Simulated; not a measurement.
CH6BNOSi

```xyz
11

B    -1.2375   -0.0892    1.7853
Si   -0.0016   -0.9495    0.4522
C     0.6478    0.2747   -0.8749
N     1.9023    0.5050   -0.9821
O    -0.3741    0.8354   -1.5920
H    -1.4551   -0.6168    2.8601
H    -1.8337    0.9386    1.5269
H    -0.8747   -1.9714   -0.2493
H     1.1753   -1.6691    1.0460
H     2.1099    1.2064   -1.7224
H     0.0070    1.4790   -2.2294
```

The calculation used RKS PBE-D4/def2-SVP.

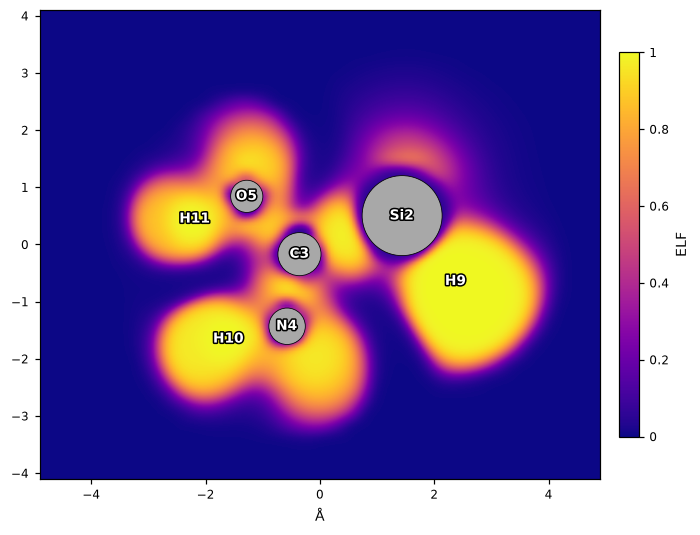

Figure 1. Electron localisation function on the plane of atoms C3, N4 and H10. Grey discs cover the atomic cores.

Interpret the plot.

Answer. Atoms in the plane: Si, C, N, O and H. C–N (1.28 Å): the ELF peaks at about 0.90 between the atoms, as expected for localised, covalent bonding. C–O (1.37 Å): the ELF peaks at about 0.85 between the atoms, as expected for a shared but strongly polarised pair. C–Si (1.92 Å): the ELF peaks at about 1 between the atoms; a covalent bond. O–H (0.98 Å): the ELF climbs to about 1 towards the hydrogen, as it does in any bond to H: an ordinary covalent bond to hydrogen. N–H (1.04 Å): the ELF climbs to about 1 towards the hydrogen (a covalent bond by its length). The ELF also peaks beside N4 and O5, away from the bonds: lone-pair regions.

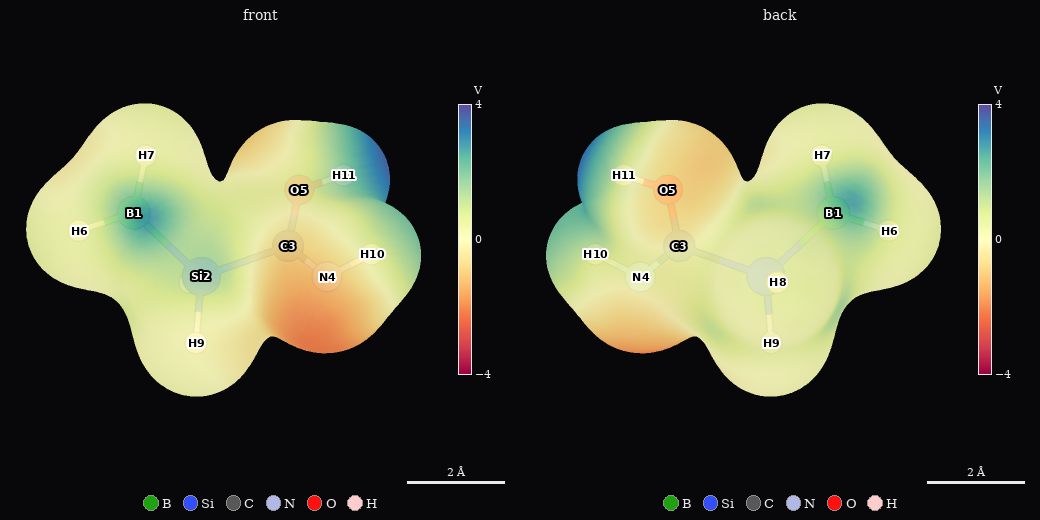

Figure 2. The molecular electrostatic potential painted on the density surface at 0.004 e/bohr³, seen from the front and from behind; red is negative and blue positive.

Which sites attract a positive test charge, and which a negative one?

Answer. A positive charge is drawn to the negative regions and a negative charge to the positive ones. The most negative region (about −2.1 V) lies over N4, the most positive (about +3.4 V) over H11. N4 is a likely acceptor of a hydrogen bond.

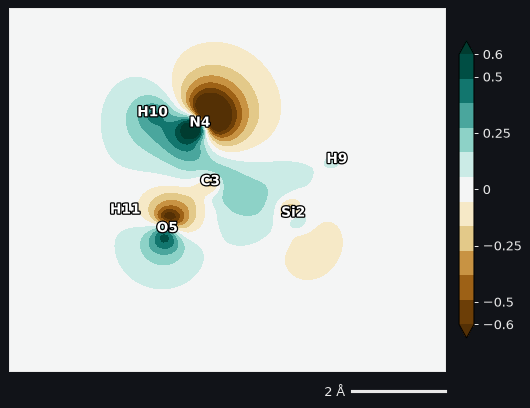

Figure 3. One frontier orbital on the plane of atoms C3, O5 and H11 (values in Å⁻³ᐟ²; the overall sign is arbitrary).

Which orbital is it: HOMO or LUMO?

Answer. The HOMO, at −6.16 eV. It lies mainly on N4 (about 65 %), C3 (about 10 %), O5 (about 10 %) and H10 (about 5 %).

Timing: the PBE-D4/def2-SVP relaxation behind this (11 atoms in its input) needed 49 s (wall time) on 2 threads of Arm Neoverse V2, with a peak memory of 0.17 GiB. Launch command: `dft run input.yaml --threads 2 --pin off --max-ram 3072MiB --backend cpu --events-out ev --progress --plain --runs-dir out`. The host was shared, so the time is rough. The program was a development build.
